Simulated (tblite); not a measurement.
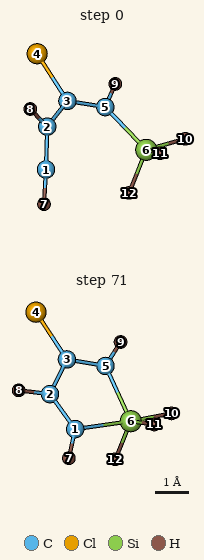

The structure of C₄H₆ClSi (multiplicity 2) before (top) and after (bottom) a relaxation, at one scale.

Style: ball-and-stick. Shown at a tilt.

The calculation used tblite, GFN2-xTB geometry optimisation, gas phase. 

What changed between the two?

Answer. The energy falls by 0.713 eV in 71 geometry steps. H7 moves most after the best rigid fit: 0.93 Å. By element the largest moves are H 0.93 Å, C 0.92 Å, Si 0.55 Å, Cl 0.26 Å. Some distances before and after: C1–Si6 3.450 → 2.037 Å, C2–Si6 3.437 → 2.784 Å, C5–Si6 1.817 → 1.903 Å, C3–Cl4 1.765 → 1.735 Å. New bonds form, among them: C1–Si6 (3.45 → 2.04 Å). Bond angles that change, for instance: C2–C1–H7 178.3° → 127.4°, C3–C5–Si6 130.2° → 113.3°, H11–Si6–H12 109.3° → 124.5°. Among other motions, torsion angles change about C2–C3 by about 40°.

Timing: the GFN2-xTB geometry optimisation behind this (12 atoms in its input) needed 0.48 s of wall time on one thread of Arm Neoverse V1, with a peak memory of 0.18 GiB. The host was shared, so the time is rough.
